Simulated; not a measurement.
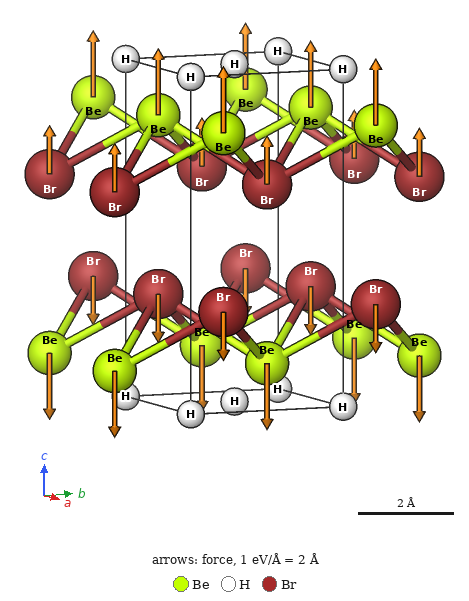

Starting geometry of a crystal of BeHBr (a generated structure, set up in P4/nmm) with the computed forces as orange arrows. Style: ball-and-stick. Shown: the cell of the calculation, slightly off an axis.

The start is a swapped structure.

Theory: DFT, PAW plane waves, r2SCAN.

The input:
```yaml
crystal:
  lattice:
    - [3.490062, 0.0, 0.0]
    - [0.0, 3.490062, 0.0]
    - [0.0, 0.0, 7.156526]
  atoms:
    - { symbol: Be, position: [0.0, 0.5, 0.14] }
    - { symbol: Be, position: [0.5, 0.0, 0.86] }
    - { symbol: H, position: [0.0, 0.0, 0.0] }
    - { symbol: H, position: [0.5, 0.5, 0.0] }
    - { symbol: Br, position: [0.0, 0.5, 0.67] }
    - { symbol: Br, position: [0.5, 0.0, 0.33] }
  symmetry: { tolerance: 0.0003 }
kpoints:
  mp_grid: { grid: [8, 8, 4], shift: [0, 0, 0] }
magnetization:
  spin_polarized: false
scf:
  occupations: { method: fermi_dirac }
  lower_state_search: "off"
hamiltonian:
  pseudopotentials: { kind: paw }
  xc: r2scan
basis:
  ecutwfc: 500
  fft_grid_basis: typed
relax:
  max_steps: 60
  cell: { p_target: 0.0 }
output:
  forces: true
  stress: true
  eigenvalues: true
  bader: true
  populations: true
  elf: true
  write_potential: true
  volumetric_format: npy
  dos:
    e_range: [-12, 8]
    de: 0.05
    projected: { site_lists: { Be: [Be], Br: [Br], H: [H] } }
checkpoint:
  read: saved_state
```

Run as
```bash
dft run input.yaml --threads 2 --pin off --max-ram 3584MiB --backend cpu --events-out ev --progress --plain --runs-dir out
```

**Is this structure relaxed? If not, where do the atoms go?**

It isn't relaxed: the largest force vector, on Be atoms, is 0.72 eV/Å. The atoms end up moving mostly along the starting forces (cosine between the two patterns 0.95). Over 7 accepted moves (10 points after the start) the energy falls by 202 meV per atom. The largest force component goes from 0.72 to 0.003 eV/Å. The pressure goes from −8.76 to 0.00 GPa. The line search rejected the trial step at point 3 of the run, counted from 0. At 2 points the geometry stayed and the basis and grid were re-selected for the new cell (energy shift of less than 0.05 meV per atom at most each time). The largest moves relative to the cell, 0.35 Å, are those of Br5 and Br6. Br6 goes along −c. Largest moves by element: Br 0.35 Å, Be 0.25 Å. H stays in place. The volume changes by −7.6 %, with a = b 3.490 → 3.149 Å (−9.8 %), c 7.157 → 8.127 Å (+13.6 %). Near-neighbour distances that change, for instance: Br5–Br5 3.490 → 3.149 Å, Be1–H3 2.012 → 1.808 Å, Be1–Br6 2.818 → 2.653 Å. The space group stays P4/nmm (No. 129). The run took 75 s on 2 threads of Arm Neoverse V2 (shared host), peak memory 0.56 GiB.
